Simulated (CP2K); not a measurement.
# A workflow on CH2BNO (SMILES OC1=NB1)

Wanted: a structure relaxation (GFN1-xTB), then the harmonic vibrations of CH2BNO. 

Program for the calculation: CP2K 2026.2.

### Step 1. The structure to begin with

CH2BNO: 6 atoms, total charge 0, spin state singlet. As SMILES, `OC1=NB1`. All atoms were displaced at random from a relaxed shape. The run starts from this shape.

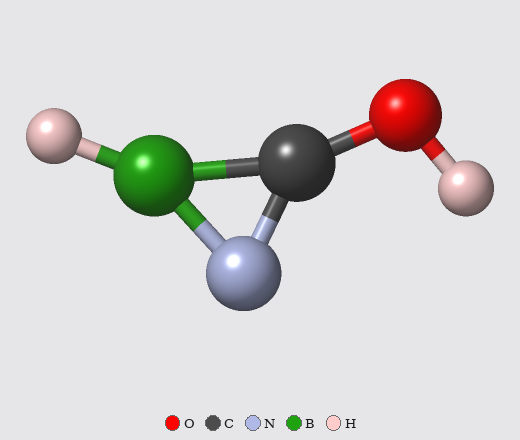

The structure, seen from a chosen angle (oxygen red, carbon dark grey, nitrogen light blue, boron green, hydrogen pink).

### Step 2. A geometry optimisation at GFN1-xTB (run 1)

calc.inp reads:

```
&GLOBAL
  PROJECT_NAME calc
  RUN_TYPE GEO_OPT
  PRINT_LEVEL LOW
&END

&FORCE_EVAL
  METHOD QUICKSTEP
  &DFT
    CHARGE 0
    MULTIPLICITY 1
    &QS
      METHOD XTB
      EPS_DEFAULT 1.0E-10
      &XTB
        GFN_TYPE 1
        CHECK_ATOMIC_CHARGES F
      &END
    &END
    &POISSON
      PERIODIC NONE
      POISSON_SOLVER ANALYTIC
    &END
    &SCF
      SCF_GUESS ATOMIC
      EPS_SCF 1.0E-07
      MAX_SCF 100
      ADDED_MOS 4
      &DIAGONALIZATION
        ALGORITHM STANDARD
      &END
      &MIXING
        METHOD BROYDEN_MIXING
        ALPHA 0.4
        NBUFFER 8
      &END
    &END
    &PRINT
      &MOMENTS
        PERIODIC F
        REFERENCE COM
        MAX_MOMENT 1
      &END
      &MULLIKEN OFF
      &END
      &HIRSHFELD OFF
      &END
    &END
  &END
  &SUBSYS
    &CELL
      ABC [angstrom] 11.4 11.5 14.3
      PERIODIC NONE
    &END
    &COORD
      O      0.785794     0.570094    -1.251067
      C      0.204029     0.094222    -0.221717
      N     -0.611123    -0.888015     0.097986
      B     -0.365233    -0.019098     1.201935
      H      0.510555    -0.025633    -2.029966
      H     -0.429647     0.286247     2.315329
    &END
    &TOPOLOGY
      &CENTER_COORDINATES
      &END
    &END
  &END
&END

&MOTION
  &GEO_OPT
    OPTIMIZER BFGS
    MAX_ITER 100
    MAX_FORCE 1.0E-04
    RMS_FORCE 6.7E-05
  &END
  &PRINT
    &TRAJECTORY
      &EACH
        GEO_OPT 1
      &END
    &END
    &FORCES ON
      &EACH
        GEO_OPT 1
      &END
    &END
    &RESTART OFF
    &END
    &RESTART_HISTORY OFF
    &END
  &END
&END
```

Launch:

```sh
$ OMP_NUM_THREADS=1 cp2k.psmp calc.inp > calc.out
```

Log:

```text
CP2K| version string:                                       CP2K version 2026.2
[...]
 GLOBAL| Method name                                                        CP2K
[...]
 GLOBAL| Run type                                                        GEO_OPT
[...]
                             - Atoms:                                          6
[...]
                             - Spherical basis functions:                     20
[...]
 Number of electrons:                                                         20
[...]
     1 NoMix/Diag. 0.40E+00    0.0     0.92571648       -12.2098331029 -1.22E+01
[...]
  *** SCF run converged in    55 steps ***
[...]
 ENERGY| Total FORCE_EVAL ( QS ) energy [hartree]            -12.400385171545338
[...]
 OPT| Step number                                                              0
[...]
 OPT| Total energy [hartree]                                      -12.4003851715
[...]
 OPT| Step number                                                              8
[...]
 OPT| Total energy [hartree]                                      -12.4110658325
[...]
 OPT| Step number                                                              9
[...]
 OPT| Total energy [hartree]                                      -12.4110659993
[...]
 ***                    GEOMETRY OPTIMIZATION COMPLETED                      ***
[...]
    18 Broy./Diag. 0.40E+00    0.0     0.00000010       -12.4110658901 -2.02E-07
  *** SCF run converged in    18 steps ***
[...]
 TB_DIPOLE| Moment [Debye]          0.50010266       0.59664079      -0.29063822
 TB_DIPOLE| Derivative [a.u.]       0.00000000       0.00000000       0.00000000
 ENERGY| Total FORCE_EVAL ( QS ) energy [hartree]            -12.411065890074173
[...]
```

Run time: 1.1 s. Hardware: 1 thread of Arm Neoverse N1, shared host; peak memory 0.15 GiB.

Step by step:

| step | energy from the first frame kept (eV) | largest force (eV/Å) |
| --- | --- | --- |
| 1 | 0.0000 | 1.1803 |
| 2 | -0.0218 | 0.2432 |
| 3 | -0.0234 | 0.1192 |
| 4 | -0.0240 | 0.0345 |
| 5 | -0.0243 | 0.0547 |
| 6 | -0.0244 | 0.0595 |
| 7 | -0.0245 | 0.0324 |
| 8 | -0.0245 | 0.0114 |
| 9 | -0.0245 | 0.0056 |
| 10 | -0.0245 | 0.0056 |

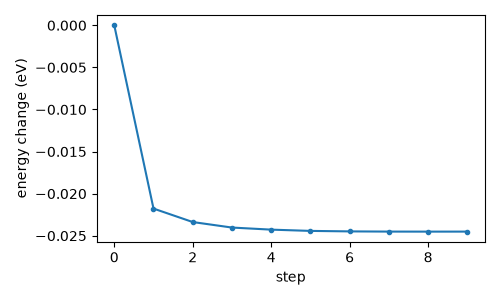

Energy along the run.

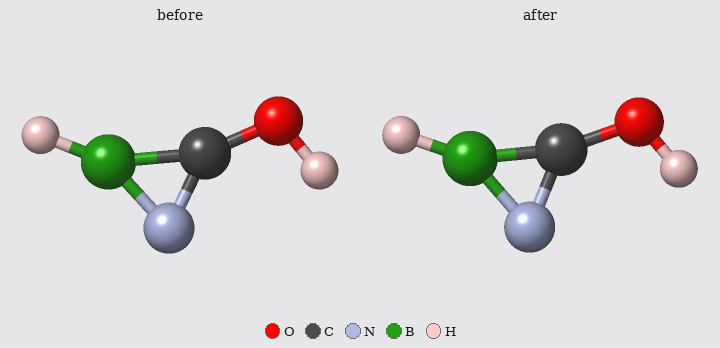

Before and after, at one scale.

After the run. Bond lengths: O1–C2 1.311 Å, C2–N3 1.328 Å, C2–B4 1.450 Å, N3–B4 1.442 Å, O1–H5 0.972 Å, B4–H6 1.156 Å. Angles: O1–C2–N3 131.5°, O1–C2–B4 166.2°, N3–C2–B4 62.3°, C2–N3–B4 63.0°, C2–B4–N3 54.7°, C2–O1–H5 110.9°, C2–B4–H6 155.5°, N3–B4–H6 149.8°.

### Step 3. The harmonic vibrations at GFN1-xTB (run 2)

calc.py reads:

```python
import numpy as np
from ase import Atoms
from ase.calculators.cp2k import CP2K
from ase.vibrations import Vibrations
from ase.thermochemistry import IdealGasThermo

atoms = Atoms(['O', 'C', 'N', 'B', 'H', 'H'],
              positions=[(6.369620, 6.454874, 5.734186),
                         (5.783656, 6.057646, 6.837336),
                         (4.985919, 5.025894, 7.087395),
                         (5.295016, 5.897484, 8.193417),
                         (6.154847, 5.861824, 4.994505),
                         (5.181418, 6.173935, 9.309600)])
atoms.set_cell([11.4, 11.4, 14.3])
atoms.center()
inp = """
&FORCE_EVAL
  METHOD QS
  &DFT
    CHARGE 0
    MULTIPLICITY 1
    &QS
      METHOD XTB
      EPS_DEFAULT 1.0E-10
      &XTB
        GFN_TYPE 1
        CHECK_ATOMIC_CHARGES F
      &END XTB
    &END QS
    &POISSON
      PERIODIC NONE
      POISSON_SOLVER ANALYTIC
    &END POISSON
    &SCF
      SCF_GUESS ATOMIC
      EPS_SCF 1.0E-08
      MAX_SCF 100
      ADDED_MOS 4
      &DIAGONALIZATION
        ALGORITHM STANDARD
      &END DIAGONALIZATION
      &MIXING
        METHOD BROYDEN_MIXING
        ALPHA 0.4
        NBUFFER 8
      &END MIXING
    &END SCF
    &PRINT
      &MOMENTS
        PERIODIC F
        REFERENCE COM
        MAX_MOMENT 1
      &END MOMENTS
      &MULLIKEN OFF
      &END MULLIKEN
      &HIRSHFELD OFF
      &END HIRSHFELD
    &END PRINT
  &END DFT
  &SUBSYS
  &END SUBSYS
&END FORCE_EVAL
"""
cp2k = CP2K(command="cp2k.psmp -s", label="molecule", inp=inp, basis_set=None, basis_set_file=None, potential_file=None, pseudo_potential=None, xc=None, cutoff=None, max_scf=None, charge=None, uks=False,
            force_eval_method=None, print_level="LOW", poisson_solver=None, stress_tensor=False)
atoms.calc = cp2k
energy = atoms.get_potential_energy()
print(f"energy {energy:.6f} eV")
vib = Vibrations(atoms, delta=0.005)
vib.run()
vib.summary()
modes = vib.get_energies()[-12:]
thermo = IdealGasThermo(vib_energies=modes, potentialenergy=energy, atoms=atoms, geometry="nonlinear", symmetrynumber=1, spin=0, ignore_imag_modes=True)
thermo.get_gibbs_energy(temperature=200, pressure=101325.0)
```

Launch:

```sh
$ OMP_NUM_THREADS=1 python calc.py
```

Log:

```text
energy -337.722281 eV
---------------------
  #    meV     cm^-1
---------------------
  0    0.8i      6.5i
  1    0.6i      4.9i
  2    0.0i      0.2i
  3    0.0i      0.0i
  4    0.0       0.1
  5    0.8       6.4
  6   48.0     387.1
  7   48.7     392.4
  8   72.6     585.9
  9   82.1     662.5
 10   88.5     714.0
 11  101.4     817.8
 12  137.1    1106.2
 13  141.8    1143.4
 14  170.0    1371.0
 15  217.0    1750.5
 16  341.4    2753.7
 17  436.1    3517.3
---------------------
Zero-point energy: 0.943 eV
Enthalpy components at T = 200.00 K:
===============================
Enthalpy components at T = 200.00 K:
===============================
E_pot               -337.722 eV
E_ZPE                  0.942 eV
Cv_trans (0->T)        0.026 eV
Cv_rot (0->T)          0.026 eV
Cv_vib (0->T)          0.009 eV
-------------------------------
U                   -336.719 eV
===============================
(C_v -> C_p)           0.017 eV
-------------------------------
H                   -336.702 eV
===============================

Entropy components at T = 200.00 K and P = 101325.0 Pa:
=================================================
{"":15s}{"S":13s}     {"T*S:13s}
S_trans (1 bar)    0.0015598 eV/K        0.312 eV
S_rot              0.0009399 eV/K        0.188 eV
S_elec             0.0000000 eV/K        0.000 eV
S_vib              0.0000582 eV/K        0.012 eV
S (1 bar -> P)    -0.0000011 eV/K       -0.000 eV
-------------------------------------------------
S                  0.0025568 eV/K        0.511 eV
=================================================

Free energy components at T = 200.00 K and P = 101325.0 Pa:
=======================
    H       -336.702 eV
 -T*S         -0.511 eV
-----------------------
    G       -337.213 eV
=======================
```

molecule.out:

```text
CP2K| version string:                                       CP2K version 2026.2
 CP2K| Input file name                                              molecule.inp

[... 28 lines left out ...]
 *** WARNING in qs_kind_types.F:2330 :: Information provided in the input ***
[... 110 lines left out ...]
 TB_DIPOLE| Moment [a.u.]           0.19675625       0.23473608      -0.11434434
[... 59 lines left out ...]
 TB_DIPOLE| Dipole type                                             non-periodic
[... 53 lines left out ...]
  Dispersion energy:                                           -0.00122545001631
[... 64 lines left out ...]
  Electronic energy:                                            0.04982364710876
[... 68 lines left out ...]
  Core Hamiltonian energy:                                    -12.58879050306369
[... 27 lines left out ...]
  Step     Update method      Time    Convergence         Total energy    Change
[... 28 lines left out ...]
    28 Broy./
```

Run time: 4.5 s. Hardware: 1 thread of Arm Neoverse N1, shared host; peak memory 0.15 GiB.

### Step 4. Outcome

| quantity | value |
| --- | --- |
| run 1, GFN1-xTB: total energy at the end | -12.41107 Eh |
| run 1, GFN1-xTB: dipole moment (from atomic charges alone) | 0.83 D |
| run 1, GFN1-xTB: dispersion energy | -3.22 kJ/mol |
| run 2, GFN1-xTB: total energy | -12.41106 Eh |
| run 2, GFN1-xTB: lowest harmonic wavenumber | 387 cm⁻¹ |
| run 2, GFN1-xTB: highest harmonic wavenumber | 3517 cm⁻¹ |
| run 2, GFN1-xTB: zero-point energy | 90.9 kJ/mol |
| run 2, GFN1-xTB: ideal-gas entropy at 200 K (symmetry number 1 as used) | 59.0 cal/(mol K) |

**Reading.** The optimisation (run 1, GFN1-xTB) took 9 steps and changed the energy by -0.291 eV. All 12 modes are real, so the shape is a minimum at this level.
